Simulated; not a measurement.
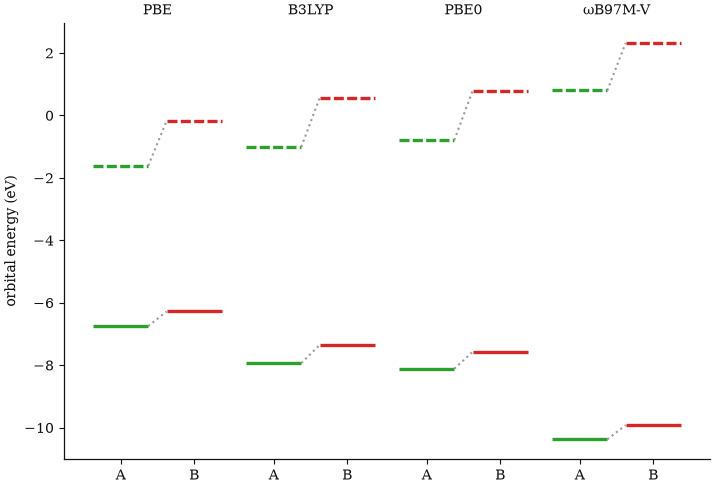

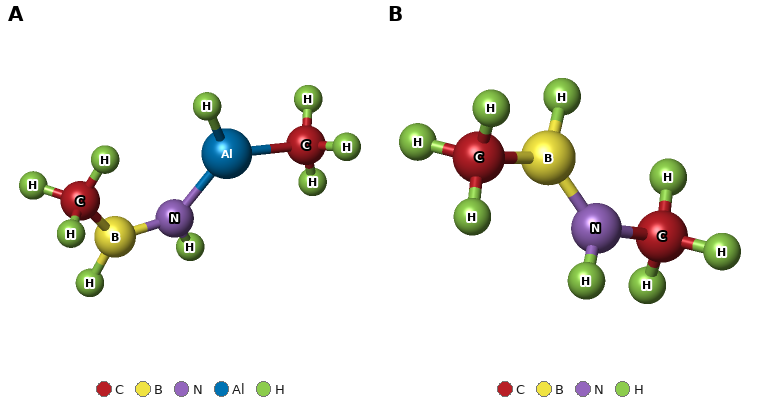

One change: A, C₂H₉AlBN (SMILES CB[NH][AlH][CH3]), becomes B, C₂H₈BN (SMILES CBNC). CH₄Al (bound through Al) on N is replaced by CH₃. HOMO (solid) and LUMO (dashed) computed in def2-TZVPP at PBE0-D4/def2-TZVP geometries, both minima by their frequencies, gas phase. Empty levels above zero depend strongly on the basis.

### What does the change do to HOMO and LUMO?

PBE: the HOMO rises by 0.47 eV, the LUMO rises by 1.44 eV, and the separation goes from 5.14 to 6.11 eV. B3LYP: the HOMO rises by 0.58 eV, the LUMO rises by 1.56 eV, and the separation goes from 6.92 to 7.91 eV. PBE0: the HOMO rises by 0.54 eV, the LUMO rises by 1.58 eV, and the separation goes from 7.32 to 8.37 eV. ωB97M-V: the HOMO rises by 0.46 eV, the LUMO rises by 1.52 eV, and the separation goes from 11.18 to 12.24 eV.

### Do the functionals agree on the effect?

They agree on the direction for both levels; the HOMO shift lies between 0.46 and 0.58 eV and the LUMO shift between 1.44 and 1.58 eV, while the separations themselves differ by up to 6.1 eV between functionals.

Note: one conformer of each flexible molecule.
